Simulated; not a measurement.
```sh
dft run in.yaml --threads 2 --pin off --events-out ev --progress --plain --max-ram 4352MiB
```

```yaml
crystal:
  periodic: [false, false, false]
  atoms:
    - {symbol: C, position_ang: [-1.205039, 0.251110, -0.507281]}
    - {symbol: Si, position_ang: [0.302802, 0.146485, 0.240234]}
    - {symbol: O, position_ang: [1.312559, -1.128534, 0.089470]}
    - {symbol: H, position_ang: [-1.630838, -0.511174, -1.146301]}
    - {symbol: H, position_ang: [-1.802233, 1.140958, -0.345091]}
    - {symbol: H, position_ang: [0.874914, 1.194650, 1.111959]}
    - {symbol: H, position_ang: [2.147836, -1.093494, 0.557010]}
basis:
  gaussian: {orbitals: def2-TZVPP}
correlation: {method: ccsd_t}
```

What structure does this define?

Formula CH4OSi. SMILES: `C=[SiH]O`. It has no ring. Among its groups: Si–H bond, Si–O bond. The point group is Cs. All atoms lie on one plane. Coordination: 1 C trigonal planar; 1 Si trigonal planar; 1 O bent.

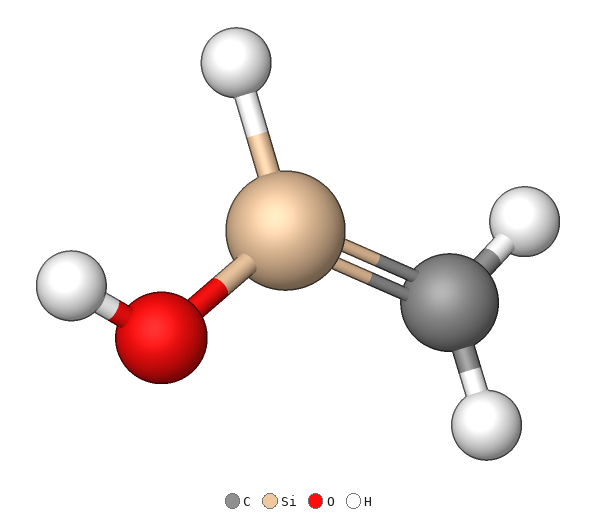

The CCSD(T)/def2-TZVPP run behind this (7 atoms in its input) took 17 s of wall time on 2 threads of Arm Neoverse V2. The host was shared with other jobs. The program was a development build.
